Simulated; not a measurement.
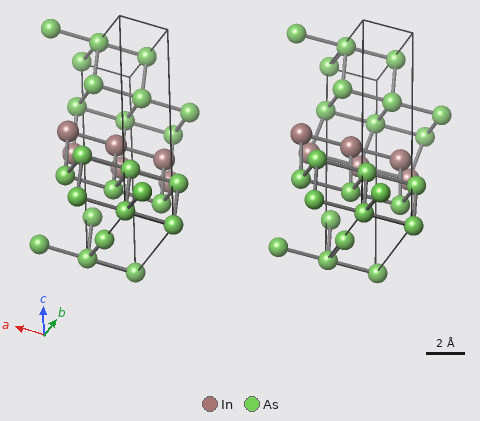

Two geometries of crystalline InAs3 (a generated structure, set up in P1) (coarse preliminary run), drawn at one scale. One is the start of a relaxation, the other its converged end. Style: ball-and-stick. Shown: the cell of the calculation, from a free direction.

Theory: DFT PBE, scalar-relativistic, plane waves, PAW. (plane-wave cutoff 420 eV; k-point mesh 6 × 4 × 2; occupations gaussian; smearing width 0.1 eV; no spin polarisation; cell and atoms relaxed; force threshold 0.04 eV/Å; at most 70 steps)

**Which of the two is the end point?**

The left one is the relaxed one. The atom that moves furthest relative to the cell is an In atom (0.37 Å roughly along −a). Largest moves by element: In 0.37 Å, As 0.36 Å. The drawn cell changes as follows: a 2.868 → 2.775 Å (−3.2 %), b 5.667 → 5.740 Å (+1.3 %), c 11.719 → 11.860 Å (+1.2 %), α 89.0° → 89.3°, β 85.4° → 81.3°, γ 88.4° → 90.1°; the volume changes by −1.6 %. Among the contacts that change: As–As 2.442 → 2.586 Å, As–As 2.443 → 2.544 Å, As–As 2.868 → 2.775 Å, In–In 2.868 → 2.775 Å. Among the angles between lasting bonds that change: In–As–As 76.7° → 93.7°, In–In–As 76.7° → 93.7°, In–As–As 103.3° → 86.3°. The space group stays P1 (No. 1). After 6 accepted moves (8 points after the start) the energy has fallen by 0.211 eV per cell of the calculation. Largest force component: 0.63 eV/Å at the start, 0.01 eV/Å at the end. Pressure: 0.08 GPa at the start and 0.02 GPa at the end. The line search rejected the trial step at point 2 of the run. The SCF was repeated once at an unchanged geometry on a basis and grid sized afresh for the cell, which shifted the energy by 0.3 meV per cell of the calculation at most.

Run time: the PBE cell relaxation behind this (8 atoms in its input) took 6 min of wall time on one thread of Intel Xeon at 2.7 GHz, with a peak memory of 0.59 GiB. Launch command: `dft run input.yaml --threads 1 --pin off --max-ram 2560MiB --backend cpu --events-out ev --progress --plain --runs-dir out`. The host was shared, and the program was a development build.
